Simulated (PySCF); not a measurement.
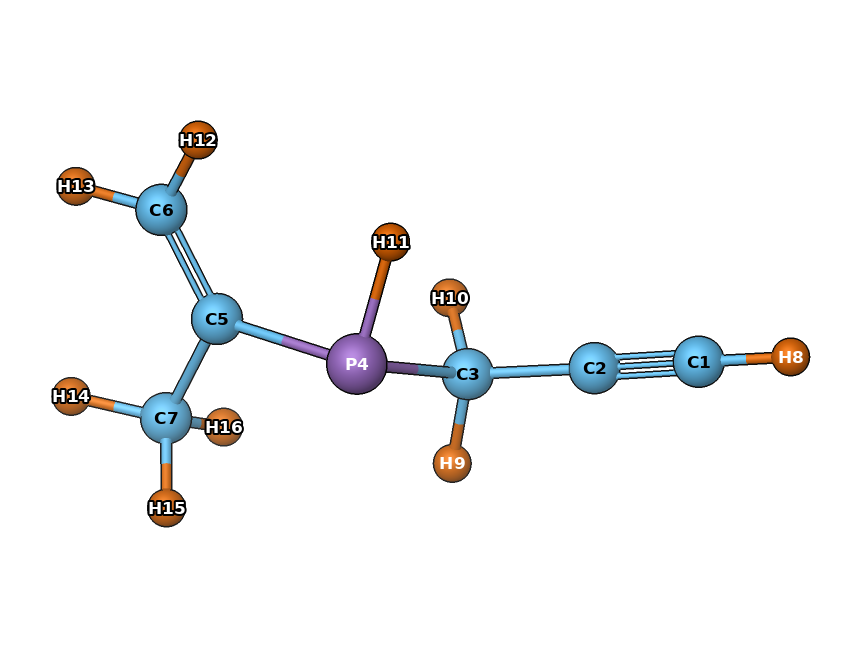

The computed structure is the end point of a GFN2-xTB optimisation. No frequency run is at hand to confirm it as a minimum. Properties computed with B3LYP/pcJ-1 indirect spin-spin coupling, non-relativistic, gas phase (PySCF 2.14.0). Isotopes: 13C, 1H, 31P.

Give the spin–spin coupling constants of these pairs, with the number of bonds between them: P4/C5, P4/C6, P4/H10, P4/H12, P4/H15.

```
   pair  bonds apart  J (Hz)
 P4, C5            1   −29.5
 P4, C6            2     0.7
P4, H10            2     0.6
P4, H12            3     5.6
P4, H15            3     8.3
```

The geometry is semi-empirical. Around P such bond lengths and angles can be off by a tenth of an ångström or more and by several degrees, and values that hang on the shape move with them.

The B3LYP/pcJ-1 indirect spin-spin coupling run behind this (16 atoms in its input) took 2.1 min on one thread of Arm Neoverse N1, with a peak memory of 1.2 GiB. The host was shared with other jobs, which can slow a run.
